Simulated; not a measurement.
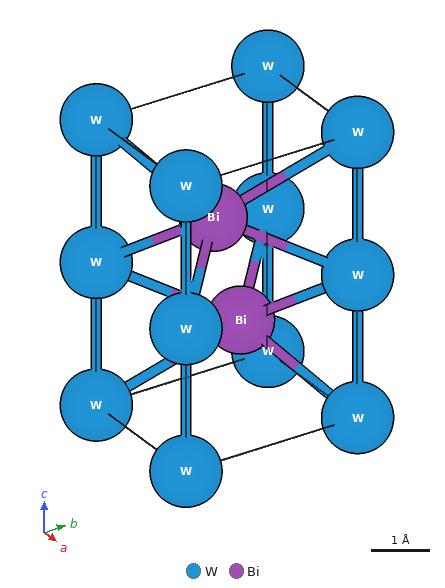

This ball-and-stick model is shown slightly off an axis. The parallelepiped is the conventional unit cell.

BiW, nickel arsenide (NiAs) type, space group P6_3/mmc (No. 194), a = 4.626 Å, b = 4.626 Å, c = 5.153 Å, α = 90.00°, β = 90.00°, γ = 120.00°. Source of the structure: a structure type filled with these elements by a generator (whether the compound takes this form wasn't checked). Earlier steps of the study, as a rule a relaxation of our own, may have changed the cell and positions, so they can lie some per cent off the listed ones. A calculation with the program used it as input.

This one geometry was computed with an electronic-structure code (DFT, plane waves, PAW) at four levels of theory: r2SCAN, LDA, PBEsol and PBE with spin-orbit coupling.

Which level gives the highest pressure at this volume, and what does that say about its equilibrium volume?

Highest: PBE with spin-orbit coupling (0.2 GPa), which points to the largest equilibrium volume. Lowest, with the smallest volume: LDA (-7.2 GPa). Levels within 0.5 GPa of each other can't be told apart.

How does the band gap change with the level of theory?

All levels give a metal.

Collect the results in a table.

| level | cutoff (eV) | k-mesh of the run's cell | gap (eV) | pressure (GPa) |
| --- | --- | --- | --- | --- |
| r2SCAN | 500 | 10×10×6 | metal | -2.5 |
| LDA | 420 | 10×10×6 | metal | -7.2 |
| PBEsol | 420 | 10×10×6 | metal | -4.7 |
| PBE with spin-orbit coupling | 420 | 10×10×6 | metal | 0.2 |

Gaps are taken on the k-mesh, the band path or extra points of each run.

Wall time of the runs with 4 atoms in the input: PBEsol single point, 6.1 s; LDA single point, 6.5 s; r2SCAN single point, 16 s; PBE single point with spin-orbit coupling, 55 s. They ran on 2 threads of Arm Neoverse V2. Launch command: `dft run input.yaml --threads 2 --pin off --max-ram 2662MiB --backend cpu --events-out ev --progress --plain --runs-dir out`. Each time covers all that its run computed. The hosts were shared, so the times are rough. The program was a development build.
